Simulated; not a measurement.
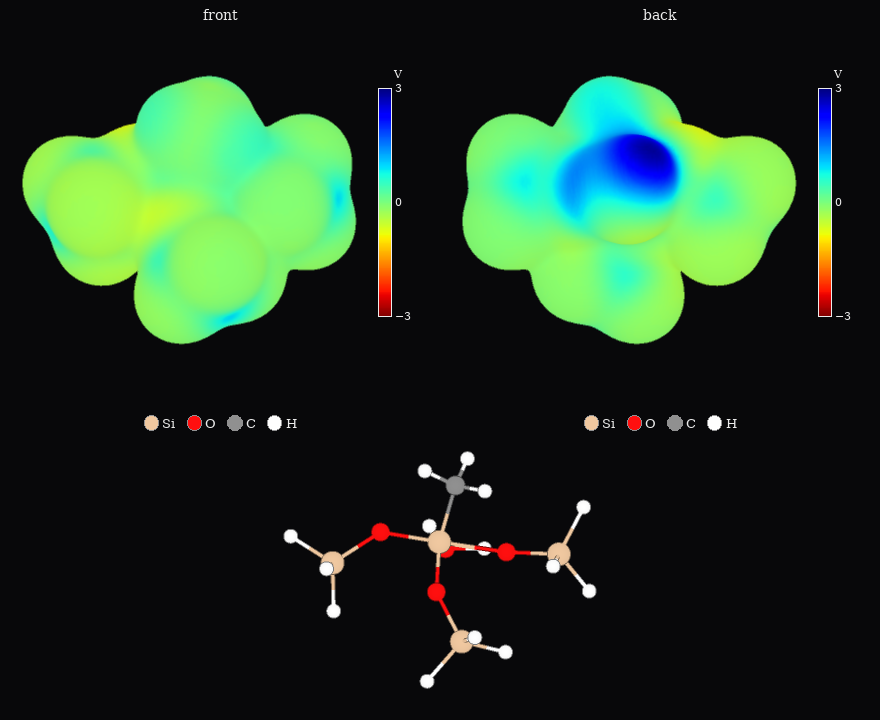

Figure 1: CH14O4Si4. The molecular electrostatic potential painted on the density surface at 0.001 e/bohr³, seen from the front and from behind; the colour scale runs from red (negative) to blue (positive). The bare structure is drawn below in the same view.

A transition-state structure; geometry: PBE0-D4/def2-TZVP.

Method: RKS PBE0-D4/def2-TZVPP.

Input

```
crystal:
  periodic: [false, false, false]
  atoms:
    - {symbol: Si, position_ang: [-0.508504, 0.343098, 0.246597]}
    - {symbol: O, position_ang: [-0.293349, 0.124154, -1.683979]}
    - {symbol: Si, position_ang: [0.800675, 0.411077, -2.860916]}
    - {symbol: O, position_ang: [-1.269208, 0.384204, 1.744028]}
    - {symbol: Si, position_ang: [-1.085602, -0.469526, 3.123205]}
    - {symbol: O, position_ang: [0.636539, -0.773427, 0.571186]}
    - {symbol: Si, position_ang: [1.701874, -1.890610, 0.039061]}
    - {symbol: C, position_ang: [-0.046477, 2.136913, 0.098571]}
    - {symbol: H, position_ang: [-1.555944, -0.162965, -1.452838]}
    - {symbol: O, position_ang: [-2.038909, -0.325583, -0.477205]}
    - {symbol: H, position_ang: [0.524325, 1.707608, -3.539579]}
    - {symbol: H, position_ang: [2.163412, 0.474793, -2.264571]}
    - {symbol: H, position_ang: [0.760199, -0.673819, -3.876245]}
    - {symbol: H, position_ang: [-1.248590, -1.931763, 2.892156]}
    - {symbol: H, position_ang: [0.248876, -0.236490, 3.738604]}
    - {symbol: H, position_ang: [-2.134922, -0.023206, 4.077065]}
    - {symbol: H, position_ang: [3.080401, -1.346338, 0.136863]}
    - {symbol: H, position_ang: [1.427513, -2.272467, -1.371609]}
    - {symbol: H, position_ang: [1.584238, -3.095932, 0.898186]}
    - {symbol: H, position_ang: [0.070490, 2.592064, 1.082455]}
    - {symbol: H, position_ang: [-0.826038, 2.686628, -0.437694]}
    - {symbol: H, position_ang: [0.878617, 2.261468, -0.468303]}
    - {symbol: H, position_ang: [-2.869317, 0.080017, -0.215138]}
basis:
  gaussian: {orbitals: def2-TZVPP}
hamiltonian: {xc: pbe0, dispersion: d4}
output: {orbitals: {seedname: orbitals}}
```

Command:

```sh
dft run in.yaml --threads 4 --pin off --events-out ev --progress --plain --max-ram 66560MiB --backend cuda --devices 0, --max-vram 37GiB
```

Question: Describe the electrostatic potential map.

Answer: The most negative region (about −0.7 V, or −16 kcal/mol for a unit charge) lies over O4, the most positive (about +2.7 V, or +62 kcal/mol for a unit charge) over H23.

Time and hardware: the PBE0-D4/def2-TZVPP run behind this (23 atoms in its input) took 18 s (wall time) on one NVIDIA H100 GPU, with 4 threads of AMD EPYC 7R13. The host and GPU were shared, and the program was a development build.
